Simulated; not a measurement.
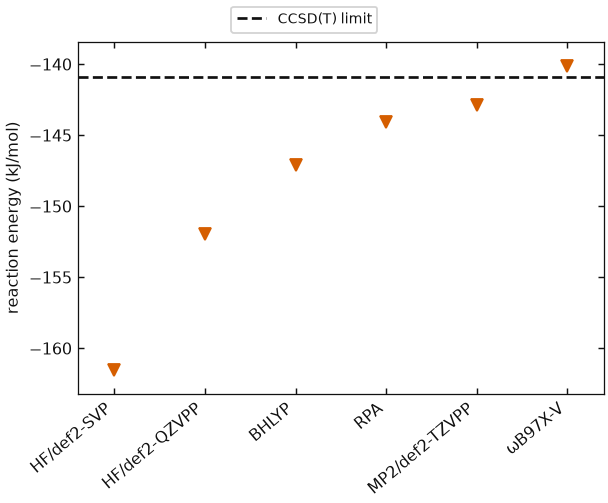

Electronic reaction energy of C₃H₉B (CBCC) + SiH₄O (O[SiH3]) → C₂H₉BOSi (CCBO[SiH3]) + CH₄ (C) (SMILES in brackets) at several levels (functionals in def2-TZVPP unless a basis is named), isolated molecules at PBE0-D4 triple-zeta geometries, minima by their frequencies, no zero-point or thermal terms. The line is frozen-core CCSD(T) at the basis limit (MP2 extrapolated from triple and quadruple zeta, plus CCSD(T) less MP2 in a smaller set). RPA holds a correlation term that converges slowly with the basis, so part of the distance to the limit is basis error. No dispersion term is added to BHLYP. The distance of HF/def2-SVP and MP2/def2-TZVPP to the limit includes basis error.

> What range do the values span, the line included?

From −161.5 kJ/mol (HF/def2-SVP) to −140.1 kJ/mol (ωB97X-V).

> Which level comes closest to the line (CCSD(T) limit), and which misses most?

Closest ωB97X-V (−140.1 kJ/mol), against −140.9 kJ/mol; farthest HF/def2-SVP (−161.5 kJ/mol).

Caveats: one conformer of each flexible molecule.
